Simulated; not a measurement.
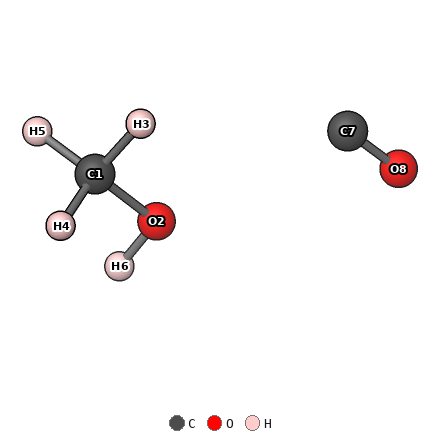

The system is the pair CH₄O···CO; the picture shows the reference structure. The turn is about an axis along (−0.19, 0.98, −0.07) in the frame of the relaxed pair, normal to the line between the partners. First axis: distance O2···C7. Second axis: turn of C7, O8 about O2. The grid has 15 × 15 points. At 3 points there is no value (left out of the scan, as a rule where atoms come close). Points are written as (first, second). All energies are given in eV relative to the lowest grid point. Energies and slopes of some neighbouring points disagree (a jump in structure or state, or too coarse a mesh). Theory: RKS PBE0-D4/def2-SVPD.

Its coordinates:

```yaml
atoms:
  - { symbol: C, position_ang: [-0.4905, -0.1586, -0.9489] }
  - { symbol: O, position_ang: [0.7441, 0.1287, -0.3384] }
  - { symbol: H, position_ang: [-1.2360, -0.2334, -0.1469] }
  - { symbol: H, position_ang: [-0.4740, -1.1181, -1.4940] }
  - { symbol: H, position_ang: [-0.8096, 0.6388, -1.6421] }
  - { symbol: H, position_ang: [1.4272, 0.2020, -1.0080] }
  - { symbol: C, position_ang: [-0.0718, 0.1620, 2.5332] }
  - { symbol: O, position_ang: [0.9106, 0.3786, 3.0450] }
```

Range: distance O2···C7 from 2.508 to 5.108 Å; turn of C7, O8 about O2 from −120.0 to 120.0°.

Question: Predict the map.

Answer: The lowest grid point is at (2.958 Å, 0.0°). Some other grid points that lie below all their computed neighbours, which need not make them true minima: (4.851 Å, −102.9°) (0.043 eV higher). The highest grid point, (2.508 Å, −102.9°), lies 18.51 eV above the lowest. At the highest point the unbonded atoms C1···C7 come to 1.10 Å, against 3.50 Å at the lowest; the sum of their van der Waals radii is about 3.5 Å.

```csv
"turn of C7, O8 about O2 ↓, distance O2···C7 →",2.508,2.572,2.678,2.809,2.958,3.123,3.302,3.493,3.695,3.908,4.131,4.363,4.603,4.851,5.108
120.0,0.50,0.41,0.30,0.21,0.15,0.11,0.09,0.08,0.07,0.07,0.07,0.08,0.08,0.08,0.08
102.9,0.33,0.27,0.20,0.15,0.11,0.09,0.08,0.07,0.07,0.07,0.07,0.07,0.08,0.08,0.08
85.7,0.20,0.17,0.13,0.10,0.08,0.06,0.06,0.06,0.06,0.07,0.07,0.07,0.07,0.08,0.08
68.6,0.14,0.11,0.08,0.06,0.05,0.05,0.05,0.05,0.06,0.06,0.07,0.07,0.07,0.07,0.07
51.4,0.11,0.08,0.06,0.04,0.04,0.03,0.04,0.04,0.05,0.06,0.06,0.06,0.07,0.07,0.07
34.3,0.08,0.07,0.04,0.03,0.02,0.02,0.03,0.03,0.04,0.05,0.06,0.06,0.06,0.07,0.07
17.1,0.06,0.05,0.03,0.01,0.01,0.01,0.02,0.03,0.04,0.04,0.05,0.06,0.06,0.07,0.07
0.0,0.07,0.05,0.02,0.01,0.00,0.00,0.01,0.02,0.03,0.04,0.05,0.05,0.06,0.06,0.07
−17.1,0.29,0.23,0.16,0.10,0.05,0.03,0.02,0.02,0.02,0.03,0.04,0.05,0.05,0.06,0.06
−34.3,1.66,1.42,1.08,0.76,0.50,0.31,0.18,0.10,0.06,0.05,0.04,0.04,0.05,0.05,0.06
−51.4,7.87,6.64,4.96,3.45,2.27,1.43,0.85,0.49,0.27,0.15,0.09,0.06,0.05,0.05,0.06
−68.6,–,–,–,9.74,5.72,3.37,1.97,1.13,0.62,0.33,0.17,0.10,0.07,0.06,0.06
−85.7,15.79,13.25,10.20,7.64,5.52,3.73,2.32,1.34,0.72,0.36,0.18,0.09,0.06,0.05,0.05
−102.9,18.51,15.81,12.48,9.23,6.31,4.00,2.37,1.32,0.69,0.34,0.16,0.08,0.05,0.04,0.05
−120.0,14.46,12.47,9.77,7.19,4.99,3.24,1.96,1.12,0.61,0.31,0.16,0.08,0.06,0.05,0.05
```

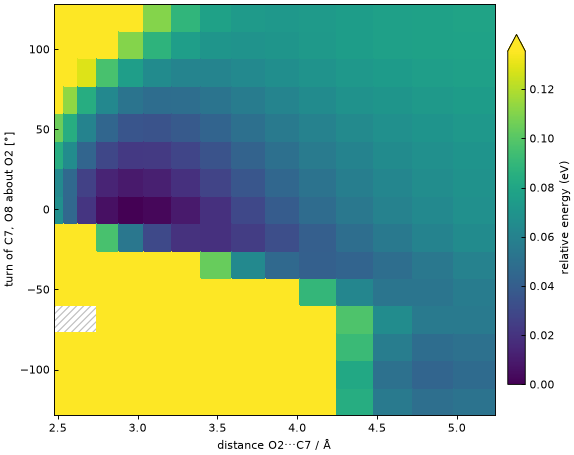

Drawn: one coloured cell a grid point, one colour for all values above the top of the scale, hatched blanks where no value was computed.

Time for the 222 points that were run: 13 min on 1 thread of Arm Neoverse V1, on a shared host.
